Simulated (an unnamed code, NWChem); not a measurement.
## Ligand exchange: InH2(CH3) + Si(CH3)(NH2)2(SiH3) → SiH3(InH2) + Si(CH3)2(NH2)2

Gas-phase species: InH2(CH3), singlet; Si(CH3)(NH2)2(SiH3), singlet; SiH3(InH2), singlet; Si(CH3)2(NH2)2, singlet. The partners trade CH3 for SiH3: In–CH3 and Si–SiH3 bonds give way to In–SiH3 and Si–CH3.

Shapes, held fixed at every level: PBE0-D4/def2-TZVP. Flexible molecules stand in one conformer, not always the lowest. Programs: the unnamed code. Electronic energies: no zero-point or thermal term.

| level | kind | ΔE (kJ/mol) | less CCSD(T)/def2-TZVPP |
| --- | --- | --- | --- |
| HF/def2-TZVPP | Hartree–Fock | -69.3 | -10.5 |
| PBE-D4/def2-TZVPP | GGA | -54.4 | +4.4 |
| r2SCAN-D4/def2-TZVPP | meta-GGA | -61.0 | -2.2 |
| B3LYP-D4/def2-TZVPP | global hybrid | -59.2 | -0.4 |
| PBE0-D4/def2-TZVPP | global hybrid | -59.3 | -0.5 |
| B2PLYP/def2-TZVPP | double hybrid | -60.6 | -1.8 |
| CCSD/def2-TZVPP | coupled cluster or CI | -61.2 | -2.4 |
| CCSD(T)/def2-TZVPP | coupled cluster or CI | -58.8 | 0.0 |

The highest level, CCSD(T)/def2-TZVPP, gives ΔE = -58.8 kJ/mol; the levels span -69.3 to -54.4. The column of differences is taken from that level and isn't an error. No measured value is set beside it here. For atoms past krypton def2 sets carry core potentials with scalar relativity. Outer-core shells of In are correlated, in sets that cover them unevenly.

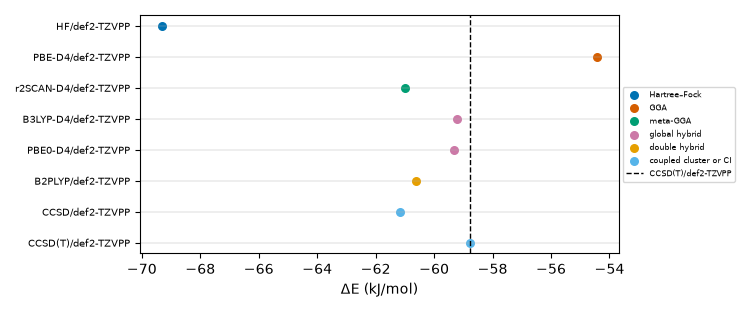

The values of the table, level by level.

The unnamed code was a development build.
